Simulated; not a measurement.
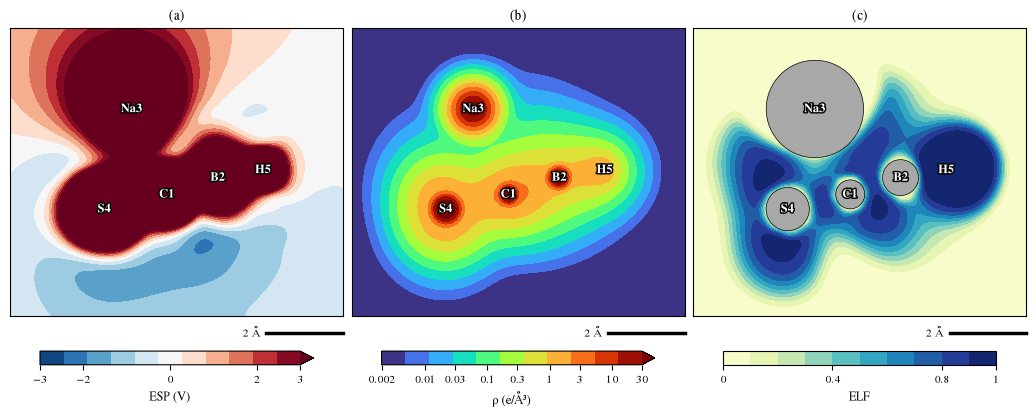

CHBNaS (doublet). (a) molecular electrostatic potential; (b) total electron density; (c) ELF on the molecular plane. Grey discs cover the atomic cores in the ELF map.

Geometry: BLYP-D3(BJ)/def2-SVP.

Theory: isolated molecule in a Gaussian basis; Kohn-Sham density functional theory, functional PBE0.

Input file:

```
crystal:
  periodic: [false, false, false]
  atoms:
    - {symbol: C, position_ang: [-1.634452, -1.662164, -2.346100]}
    - {symbol: B, position_ang: [-2.854071, -1.423678, -1.750849]}
    - {symbol: Na, position_ang: [-1.088876, 0.668642, -2.555947]}
    - {symbol: S, position_ang: [-0.137420, -1.801532, -3.073126]}
    - {symbol: H, position_ang: [-3.925581, -1.400136, -1.232221]}
basis:
  gaussian: {orbitals: def2-TZVPD}
magnetization: {spin_polarized: true, initial_magnetization: 1}
hamiltonian: {xc: pbe0}
output: {forces: true, orbitals: {seedname: orbitals}}
```

Launched as:

```sh
dft run input.yaml --threads 1 --pin off --max-ram 2610MiB --events-out events.jsonl --progress --plain --runs-dir runs
```

> What do the fields say about this system?

The plane passes through C, B, Na, S and H nuclei. C–B (1.38 Å): ρ is about 1.8 e/Å³ halfway; the ELF peaks at about 0.90 between the atoms, as expected for a covalent bond. C–S (1.67 Å): the density is about 1.5 e/Å³ at the midpoint; the ELF peaks at about 0.90 between the atoms: a covalent bond. C–Na (2.40 Å): the density is about 0.19 e/Å³ at the midpoint; the ELF peaks at about 0.75 in the valence shell of C, 0.7 Å from its nucleus, and is about 0.20 at the midpoint. Na–S (2.70 Å): the density is about 0.21 e/Å³ at the midpoint; the ELF peaks at about 0.75 in the valence shell of S, 0.9 Å from its nucleus, and is about 0.40 at the midpoint; an ionic contact with no shared pair. Na–B (2.85 Å): ρ at the midpoint is about 0.2 e/Å³; the ELF peaks at about 0.85 in the valence shell of B, 1.0 Å from its nucleus, and is about 0.70 at the midpoint. Outside the dense part of the molecule the potential is most negative (−2.0 V) near C1.

The run behind this (5 atoms in its input) took 20 s on one thread of Arm Neoverse V1. The host was shared with other jobs. The program was a development build.
